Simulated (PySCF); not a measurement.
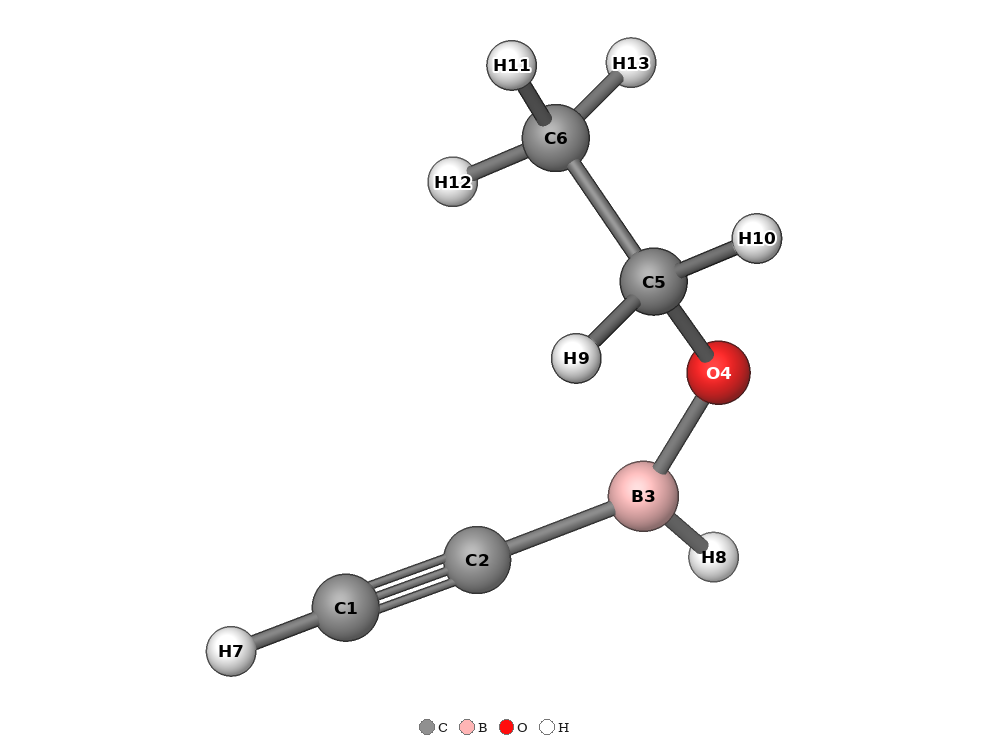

Computed geometry: GFN2-xTB optimisation. No frequency run is at hand to confirm it as a minimum. Level of theory: delta-SCF UKS SCAN, pcX-2 on the ionised atom, pcseg-1 elsewhere, spin-free X2C (PySCF 2.14.0).

Give the core-electron binding energies (to vacuum) of C1 1s, C2 1s, B3 1s, O4 1s, C5 1s, C6 1s.

```
atom  level  binding energy (eV)
  C1     1s                290.6
  C2     1s                290.4
  B3     1s                196.5
  O4     1s                538.7
  C5     1s                292.4
  C6     1s                290.8
```

The geometry is semi-empirical. Around B such bond lengths and angles can be off by a tenth of an ångström or more and by several degrees, and values that hang on the shape move with them.

Run time: the PySCF run behind this (13 atoms in its input) took 2.3 min of wall time on one thread of Arm Neoverse N1, with a peak memory of 0.62 GiB. The host was shared, so the time is rough.
